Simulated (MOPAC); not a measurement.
# Run report: C3H6OSSi (charge −1), geometry relaxation (part 1 of 2)

C3H6OSSi, charge −1, multiplicity 2, computed with PM3, unrestricted, COSMO solvent dmf (MOPAC 23.2.5).

The geometry: force field.

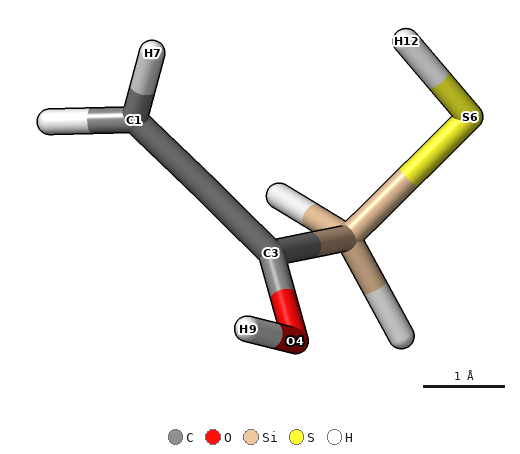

Figure 1. The starting structure (stick view, seen at a tilt; atoms are numbered from 1 in the order of the input).

## The input (c3h6ossi.mop)
```
EPS=37.2 CHARGE=-1 UHF GNORM=0.1 DOUBLET SCFCRT=1D-9 BFGS CYCLES=200 PM3 THREADS=1 AUX(PRECISION=6)
C3H6OSSi

C  -2.14860 1  0.38510 1 -0.12520 1
C  -1.03130 1 -0.13090 1 -0.22380 1
C   0.09940 1 -0.70660 1 -0.32160 1
O   0.21180 1 -2.07460 1 -0.41310 1
Si  1.68290 1  0.25370 1 -0.29030 1
S   2.08220 1  0.84330 1  1.75970 1
H  -2.67690 1  0.51340 1  0.82230 1
H  -2.64820 1  0.84650 1 -1.02510 1
H  -0.78070 1 -2.38230 1 -0.33910 1
H   1.54900 1  1.51100 1 -1.04410 1
H   2.83040 1 -0.51160 1 -0.76600 1
H   0.90690 1  1.39770 1  2.00040 1
```

## File mol.xyz
```
12
C3H6OSSi
C     -2.148600     0.385100    -0.125200
C     -1.031300    -0.130900    -0.223800
C      0.099400    -0.706600    -0.321600
O      0.211800    -2.074600    -0.413100
Si     1.682900     0.253700    -0.290300
S      2.082200     0.843300     1.759700
H     -2.676900     0.513400     0.822300
H     -2.648200     0.846500    -1.025100
H     -0.780700    -2.382300    -0.339100
H      1.549000     1.511000    -1.044100
H      2.830400    -0.511600    -0.766000
H      0.906900     1.397700     2.000400
```

Command:
```bash
obabel mol.xyz -omop -xk "EPS=37.2 CHARGE=-1 UHF GNORM=0.1 DOUBLET SCFCRT=1D-9 BFGS CYCLES=200 PM3 THREADS=1 AUX(PRECISION=6)" -O c3h6ossi.mop
mopac c3h6ossi.mop
```

## What the program printed
```
MOPAC v23.2.5
PM3 CALCULATION RESULTS

 *  PM3        - The PM3 Hamiltonian to be used
 *  DOUBLET    - SPIN STATE DEFINED AS A DOUBLET
 *  UHF        - UNRESTRICTED HARTREE-FOCK CALCULATION
 *
 *
 *
 *                 CHARGE ON SYSTEM = -1
 *
 *
 *
 *  EPS=37.2   - USE COSMO IMPLICIT SOLVATION MODEL
 *  BFGS       - USE THE BFGS GEOMETRY OPTIMIZER
 *  THREADS=1  - MULTI-THREADING NOT USED
 *  CYCLES=    - DO A MAXIMUM OF 200 STEPS
 *  GNORM      - EXIT WHEN GRADIENT NORM DROPS BELOW 0.100
 *  SCFCRT     - DEFAULT SCF CRITERION REPLACED BY   0.100E-08
 *  AUX        - OUTPUT AUXILIARY INFORMATION
EPS=37.2 CHARGE=-1 UHF GNORM=0.1 DOUBLET SCFCRT=1D-9 BFGS CYCLES=200 PM3 THREADS=1 AUX(PRECISION=6)
 C3H6OSSi

   ATOM   CHEMICAL          X               Y               Z
  NUMBER   SYMBOL      (ANGSTROMS)     (ANGSTROMS)     (ANGSTROMS)

     1       C         -2.14860000  *   0.38510000  *  -0.12520000  *
     2       C         -1.03130000  *  -0.13090000  *  -0.22380000  *
     3       C          0.09940000  *  -0.70660000  *  -0.32160000  *
     4       O          0.21180000  *  -2.07460000  *  -0.41310000  *
     5      Si          1.68290000  *   0.25370000  *  -0.29030000  *
     6       S          2.08220000  *   0.84330000  *   1.75970000  *
     7       H         -2.67690000  *   0.51340000  *   0.82230000  *
     8       H         -2.64820000  *   0.84650000  *  -1.02510000  *
     9       H         -0.78070000  *  -2.38230000  *  -0.33910000  *
    10       H          1.54900000  *   1.51100000  *  -1.04410000  *
    11       H          2.83040000  *  -0.51160000  *  -0.76600000  *
    12       H          0.90690000  *   1.39770000  *   2.00040000  *

          CARTESIAN COORDINATES

    NO.       ATOM           X           Y           Z

     1         C         -2.1486      0.3851     -0.1252
     2         C         -1.0313     -0.1309     -0.2238
     3         C          0.0994     -0.7066     -0.3216
     4         O          0.2118     -2.0746     -0.4131
     5        Si          1.6829      0.2537     -0.2903
     6         S          2.0822      0.8433      1.7597
     7         H         -2.6769      0.5134      0.8223
     8         H         -2.6482      0.8465     -1.0251
     9         H         -0.7807     -2.3823     -0.3391
    10         H          1.5490      1.5110     -1.0441
    11         H          2.8304     -0.5116     -0.7660
    12         H          0.9069      1.3977      2.0004

           Empirical Formula: C3 H6 O Si S  =    12 atoms

      MOLECULAR POINT GROUP   :   C1

 DOUBLET STATE CALCULATION

          UHF CALCULATION, NO. OF ALPHA ELECTRONS =   18
                           NO. OF BETA  ELECTRONS =   17

          Geometry optimization using BFGS
  SCF CRITERION =    0.1000E-08
 CYCLE:     1 TIME:   0.027 TIME LEFT:  2.00D  GRAD.:   166.978 HEAT: -98.67516
 CYCLE:     2 TIME:   0.016 TIME LEFT:  2.00D  GRAD.:    37.339 HEAT: -104.4417
 CYCLE:     3 TIME:   0.023 TIME LEFT:  2.00D  GRAD.:    26.789 HEAT: -104.8472
 CYCLE:     4 TIME:   0.016 TIME LEFT:  2.00D  GRAD.:    41.829 HEAT: -105.5952
 CYCLE:     5 TIME:   0.016 TIME LEFT:  2.00D  GRAD.:    39.139 HEAT: -106.2180
 CYCLE:     6 TIME:   0.016 TIME LEFT:  2.00D  GRAD.:    14.525 HEAT: -106.8031
 CYCLE:     7 TIME:   0.016 TIME LEFT:  2.00D  GRAD.:    12.441 HEAT: -106.8920
 CYCLE:     8 TIME:   0.012 TIME LEFT:  2.00D  GRAD.:    11.289 HEAT: -107.0520
 CYCLE:     9 TIME:   0.023 TIME LEFT:  2.00D  GRAD.:    16.207 HEAT: -107.3533
 CYCLE:    10 TIME:   0.023 TIME LEFT:  2.00D  GRAD.:    17.213 HEAT: -107.5031
 CYCLE:    11 TIME:   0.023 TIME LEFT:  2.00D  GRAD.:    11.616 HEAT: -107.5141
 CYCLE:    12 TIME:   0.035 TIME LEFT:  2.00D  GRAD.:    10.701 HEAT: -107.7414
 CYCLE:    13 TIME:   0.023 TIME LEFT:  2.00D  GRAD.:     9.729 HEAT: -107.8129

                    NO POINT LOWER IN ENERGY THAN THE STARTING POINT
                    COULD BE FOUND IN THE LINE MINIMIZATION
 CYCLE:    14 TIME:   0.094 TIME LEFT:  2.00D  GRAD.:     9.752 HEAT: -107.8129
 CYCLE:    15 TIME:   0.070 TIME LEFT:  2.00D  GRAD.:     9.718 HEAT: -107.8132
 CYCLE:    16 TIME:   0.059 TIME LEFT:  2.00D  GRAD.:     9.074 HEAT: -107.8189
 CYCLE:    17 TIME:   0.062 TIME LEFT:  2.00D  GRAD.:     9.131 HEAT: -107.8253
 CYCLE:    18 TIME:   0.059 TIME LEFT:  2.00D  GRAD.:     8.998 HEAT: -107.8256
 CYCLE:    19 TIME:   0.059 TIME LEFT:  2.00D  GRAD.:     9.099 HEAT: -107.8270
 CYCLE:    20 TIME:   0.023 TIME LEFT:  2.00D  GRAD.:    12.582 HEAT: -107.8911
 CYCLE:    21 TIME:   0.016 TIME LEFT:  2.00D  GRAD.:    11.160 HEAT: -107.9454
 CYCLE:    22 TIME:   0.016 TIME LEFT:  2.00D  GRAD.:    13.131 HEAT: -107.9686
 CYCLE:    23 TIME:   0.016 TIME LEFT:  2.00D  GRAD.:    13.999 HEAT: -107.9843
 CYCLE:    24 TIME:   0.016 TIME LEFT:  2.00D  GRAD.:     4.538 HEAT: -108.0313
 CYCLE:    25 TIME:   0.055 TIME LEFT:  2.00D  GRAD.:     4.811 HEAT: -108.0396
 CYCLE:    26 TIME:   0.016 TIME LEFT:  2.00D  GRAD.:     4.894 HEAT: -108.0509
 CYCLE:    27 TIME:   0.020 TIME LEFT:  2.00D  GRAD.:     4.225 HEAT: -108.0925
 CYCLE:    28 TIME:   0.020 TIME LEFT:  2.00D  GRAD.:     3.184 HEAT: -108.1039
 CYCLE:    29 TIME:   0.070 TIME LEFT:  2.00D  GRAD.:     3.094 HEAT: -108.1064

                    NO POINT LOWER IN ENERGY THAN THE STARTING POINT
                    COULD BE FOUND IN THE LINE MINIMIZATION
 CYCLE:    30 TIME:   0.086 TIME LEFT:  2.00D  GRAD.:     1.938 HEAT: -108.1064
 CYCLE:    31 TIME:   0.043 TIME LEFT:  2.00D  GRAD.:     3.060 HEAT: -108.1066
 CYCLE:    32 TIME:   0.066 TIME LEFT:  2.00D  GRAD.:     3.202 HEAT: -108.1066

                    NO POINT LOWER IN ENERGY THAN THE STARTING POINT
                    COULD BE FOUND IN THE LINE MINIMIZATION
 CYCLE:    33 TIME:   0.074 TIME LEFT:  2.00D  GRAD.:     3.214 HEAT: -108.1066

                    NO POINT LOWER IN ENERGY THAN THE STARTING POINT
                    COULD BE FOUND IN THE LINE MINIMIZATION

                    SINCE COS WAS JUST RESET,THE SEARCH IS BEING ENDED

 -------------------------------------------------------------------------------
 EPS=37.2 CHARGE=-1 UHF GNORM=0.1 DOUBLET SCFCRT=1D-9 BFGS CYCLES=200 PM3 THREADS=1 AUX(PRECISION=6)
 C3H6OSSi

     THE LINE MINIMIZATION FAILED TWICE IN A ROW.   TAKE CARE!
     SCF FIELD WAS ACHIEVED

                              PM3 CALCULATION

          FINAL HEAT OF FORMATION =       -108.10660 KCAL/MOL =    -452.31800 KJ/MOL
          VAN DER WAALS AREA      =        155.71 SQUARE ANGSTROMS

          DIELECTRIC ENERGY       =         -2.78981 EV
          COSMO AREA              =        155.71 SQUARE ANGSTROMS
          COSMO VOLUME            =        149.33 CUBIC ANGSTROMS

          GRADIENT NORM           =          3.21483          =       0.92804 PER ATOM
          IONIZATION POTENTIAL    =          7.318748 EV
          ALPHA SOMO LUMO (EV)    =         -7.319  0.512
          BETA  SOMO LUMO (EV)    =         -8.480  0.079
          NO. OF ALPHA ELECTRONS  =         18
          NO. OF BETA  ELECTRONS  =         17
          MOLECULAR WEIGHT        =        118.2253         POINT GROUP:  C1

          MOLECULAR DIMENSIONS (Angstroms)

            Atom       Atom       Distance
            H    11    H     7     5.79341
            H    12    H     9     5.33154
            H     8    S     6     2.76577

          SCF CALCULATIONS        =        122

          WALL-CLOCK TIME         =      1.355 SECONDS
          COMPUTATION TIME        =      1.309 SECONDS

       FINAL  POINT  AND  DERIVATIVES

   PARAMETER     ATOM    TYPE            VALUE        GRADIENT
      1          1  C    CARTESIAN X    -2.193371     -0.026975  KCAL/ANGSTROM
      2          1  C    CARTESIAN Y     0.447481      0.702967  KCAL/ANGSTROM
      3          1  C    CARTESIAN Z    -0.146849     -0.492914  KCAL/ANGSTROM
      4          2  C    CARTESIAN X    -1.063637     -1.824894  KCAL/ANGSTROM
      5          2  C    CARTESIAN Y    -0.183193      0.661254  KCAL/ANGSTROM
      6          2  C    CARTESIAN Z    -0.230940      0.381064  KCAL/ANGSTROM
      7          3  C    CARTESIAN X     0.115500      0.442780  KCAL/ANGSTROM
      8          3  C    CARTESIAN Y    -0.760599     -0.705805  KCAL/ANGSTROM
      9          3  C    CARTESIAN Z    -0.304181     -0.440277  KCAL/ANGSTROM
     10          4  O    CARTESIAN X     0.286557      1.284131  KCAL/ANGSTROM
     11          4  O    CARTESIAN Y    -2.105378      0.490012  KCAL/ANGSTROM
     12          4  O    CARTESIAN Z    -0.476065      0.100568  KCAL/ANGSTROM
     13          5 Si    CARTESIAN X     1.673850      0.275671  KCAL/ANGSTROM
     14          5 Si    CARTESIAN Y     0.262227      0.279092  KCAL/ANGSTROM
     15          5 Si    CARTESIAN Z    -0.136213     -0.201458  KCAL/ANGSTROM
     16          6  S    CARTESIAN X     2.220154     -0.401201  KCAL/ANGSTROM
     17          6  S    CARTESIAN Y     0.859855      0.012731  KCAL/ANGSTROM
     18          6  S    CARTESIAN Z     1.667317      0.446116  KCAL/ANGSTROM
     19          7  H    CARTESIAN X    -2.693319      0.729369  KCAL/ANGSTROM
     20          7  H    CARTESIAN Y     0.610083     -0.107757  KCAL/ANGSTROM
     21          7  H    CARTESIAN Z     0.804762     -0.000485  KCAL/ANGSTROM
     22          8  H    CARTESIAN X    -2.708208      0.214391  KCAL/ANGSTROM
     23          8  H    CARTESIAN Y     0.846610     -0.215642  KCAL/ANGSTROM
     24          8  H    CARTESIAN Z    -1.016722      0.374059  KCAL/ANGSTROM
     25          9  H    CARTESIAN X    -0.567384     -0.716713  KCAL/ANGSTROM
     26          9  H    CARTESIAN Y    -2.524664     -0.929921  KCAL/ANGSTROM
     27          9  H    CARTESIAN Z    -0.525196     -0.062039  KCAL/ANGSTROM
     28         10  H    CARTESIAN X     1.448126      0.144802  KCAL/ANGSTROM
     29         10  H    CARTESIAN Y     1.332201      0.024550  KCAL/ANGSTROM
     30         10  H    CARTESIAN Z    -1.182437     -0.080413  KCAL/ANGSTROM
     31         11  H    CARTESIAN X     2.754019      0.184796  KCAL/ANGSTROM
     32         11  H    CARTESIAN Y    -0.598057     -0.113430  KCAL/ANGSTROM
     33         11  H    CARTESIAN Z    -0.754239     -0.065708  KCAL/ANGSTROM
     34         12  H    CARTESIAN X     1.316698     -0.306157  KCAL/ANGSTROM
     35         12  H    CARTESIAN Y     1.735727     -0.098051  KCAL/ANGSTROM
     36         12  H    CARTESIAN Z     2.074484      0.041488  KCAL/ANGSTROM

   ATOM   CHEMICAL          X               Y               Z
  NUMBER   SYMBOL      (ANGSTROMS)     (ANGSTROMS)     (ANGSTROMS)

     1       C         -2.19337149  *   0.44748092  *  -0.14684884  *
     2       C         -1.06363664  *  -0.18319288  *  -0.23093959  *
     3       C          0.11550035  *  -0.76059922  *  -0.30418136  *
     4       O          0.28655708  *  -2.10537844  *  -0.47606515  *
     5      Si          1.67384981  *   0.26222674  *  -0.13621274  *
     6       S          2.22015394  *   0.85985496  *   1.66731660  *
     7       H         -2.69331917  *   0.61008336  *   0.80476223  *
     8       H         -2.70820793  *   0.84660968  *  -1.01672205  *
     9       H         -0.56738441  *  -2.52466428  *  -0.52519598  *
    10       H          1.44812556  *   1.33220083  *  -1.18243740  *
    11       H          2.75401912  *  -0.59805730  *  -0.75423896  *
    12       H          1.31669805  *   1.73572669  *   2.07448423  *

                             CARTESIAN COORDINATES

   1    C       -2.193371485     0.447480920    -0.146848838
   2    C       -1.063636642    -0.183192879    -0.230939591
   3    C        0.115500346    -0.760599219    -0.304181364
   4    O        0.286557076    -2.105378445    -0.476065148
   5   Si        1.673849814     0.262226736    -0.136212743
   6    S        2.220153935     0.859854964     1.667316604
   7    H       -2.693319174     0.610083361     0.804762229
   8    H       -2.708207932     0.846609682    -1.016722050
   9    H       -0.567384413    -2.524664281    -0.525195975
  10    H        1.448125558     1.332200830    -1.182437403
  11    H        2.754019121    -0.598057297    -0.754238958
  12    H        1.316698049     1.735726695     2.074484232

           Empirical Formula: C3 H6 O Si S  =    12 atoms

      MOLECULAR POINT GROUP   :   C1

          ALPHA EIGENVALUES
 -38.13630 -32.14492 -26.89785 -25.20475 -19.68836 -16.80492 -16.54660 -15.34525
 -15.29674 -14.04827 -13.57627 -12.54478 -12.00501 -11.08161 -10.09684  -9.19948
  -9.02619  -7.31875   0.51189   1.02180   1.22879   1.64503   1.66261   2.17502
   3.29553   4.32201   4.44273   5.07531   5.71148   6.76575

           BETA EIGENVALUES
 -38.18614 -32.04593 -25.65524 -25.14583 -19.70896 -16.73388 -16.56137 -15.28150
 -15.15056 -14.03207 -13.50452 -12.54049 -11.39110 -10.62605 -10.00058  -8.94724
  -8.48006   0.07942   0.57852   1.04292   1.17443   1.69463   1.79645   2.61487
   3.36285   4.32788   4.40994   5.09933   5.66476   6.78024

              NET ATOMIC CHARGES AND DIPOLE CONTRIBUTIONS

  ATOM NO.   TYPE          CHARGE      No. of ELECS.   s-Pop       p-Pop
    1          C          -0.059942        4.0599     1.14705     2.91289
    2          C          -0.333371        4.3334     1.22484     3.10853
    3          C          -0.007908        4.0079     1.19530     2.81260
    4          O          -0.252175        6.2522     1.79743     4.45475
    5         Si          -0.121624        4.1216     1.16585     2.95578
    6          S          -0.505005        6.5050     1.90486     4.60015
    7          H           0.088322        0.9117     0.91168
    8          H           0.089254        0.9107     0.91075
    9          H           0.204146        0.7959     0.79585
   10          H          -0.088320        1.0883     1.08832
   11          H          -0.068759        1.0688     1.06876
   12          H           0.055382        0.9446     0.94462
 DIPOLE           X         Y         Z       TOTAL
 POINT-CHG.    -4.977    -1.389    -0.922     5.249
 HYBRID        -2.668    -0.329    -1.936     3.313
 SUM           -7.645    -1.719    -2.858     8.341

          ATOMIC ORBITAL ELECTRON POPULATIONS

     Atom    s        px        py        pz
    1  C   1.14705   0.93670   0.97274   1.00345
    2  C   1.22484   0.97064   1.01468   1.12321
    3  C   1.19530   0.97158   0.86662   0.97440
    4  O   1.79743   1.38029   1.16844   1.90601
    5 Si   1.16585   0.86842   0.93555   1.15181
    6  S   1.90486   1.50102   1.56161   1.53751
    7  H   0.91168
    8  H   0.91075
    9  H   0.79585
   10  H   1.08832
   11  H   1.06876
   12  H   0.94462

                    (SZ)    =    0.500000
                    (S**2)  =    0.843719

          ATOMIC ORBITAL SPIN POPULATIONS

    Atom   Total    s     px     py     pz
         Atomic
    1  C -0.1954 -0.014 -0.050 -0.107 -0.025
    2  C  0.3817  0.028  0.046  0.100  0.208
    3  C -0.3032 -0.036 -0.052 -0.027 -0.189
    4  O -0.0058 -0.000  0.003  0.014 -0.023
    5 Si  0.6454  0.236  0.079  0.096  0.235
    6  S  0.5568  0.051  0.159  0.039  0.308
    7  H  0.0292  0.029
    8  H  0.0289  0.029
    9  H -0.0011 -0.001
   10  H -0.0753 -0.075
   11  H -0.0359 -0.036
   12  H -0.0253 -0.025

 *                    *
 * JOB ENDED NORMALLY *
 *                    *

 TOTAL JOB TIME:             1.36 SECONDS

 == MOPAC DONE ==
```

## Trajectory as extended XYZ (Å, eV, eV/Å), 18 of the 33 frames kept, from step=0 to step=32
```
12
Properties=species:S:1:pos:R:3:forces:R:3 step=0 energy=-4.27896
C    -2.1677    0.4070   -0.1402   -1.3001   0.9473   0.3789
C    -1.0230   -0.1388   -0.2313    4.7193  -2.4733  -0.5489
C     0.2094   -0.7879   -0.3656   -3.7073   1.7765   0.4537
O     0.1727   -2.1523   -0.4028    1.1570   0.5135  -0.2046
Si    1.6798    0.2694   -0.2333    0.3775   0.2990   0.2867
S     2.0838    0.8333    1.6904   -0.0644   0.0514  -0.0543
H    -2.6765    0.5310    0.8160   -0.0544   0.0547  -0.1085
H    -2.6426    0.8301   -1.0120   -0.3723   0.0351  -0.1810
H    -0.7368   -2.3658   -0.3660   -0.8648  -0.6807  -0.0100
H     1.4390    1.5232   -1.1144    0.0300  -0.6681   0.0863
H     2.8401   -0.5267   -0.7977   -0.0847   0.1755  -0.1106
H     0.9273    1.4065    2.0532    0.1642  -0.0307   0.0123
```
